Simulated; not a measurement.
```xyz
4
charge 0, multiplicity 1
O    -0.9427    0.7619   -0.7949
Cd    0.5137   -0.1319    0.1655
Cl    2.2870   -1.0714    1.2104
H    -1.8025    0.3811   -0.6012
```

Work out the structure from the coordinates.

It has 4 atoms: 1 cadmium, 1 chlorine, 1 hydrogen and 1 oxygen (CdClHO). Its SMILES string is `[OH][Cd][Cl]`. All atoms lie on one plane. Coordination: 1 O bent; 1 Cd linear.

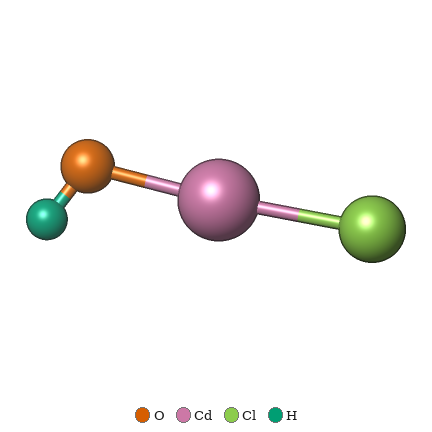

The picture comes from a calculation with the program.

Time and hardware: the r2SCAN-D4/def2-TZVPP run behind this (4 atoms in its input) needed 0.95 s of wall time on 4 threads (processor not recorded). The program was a development build.
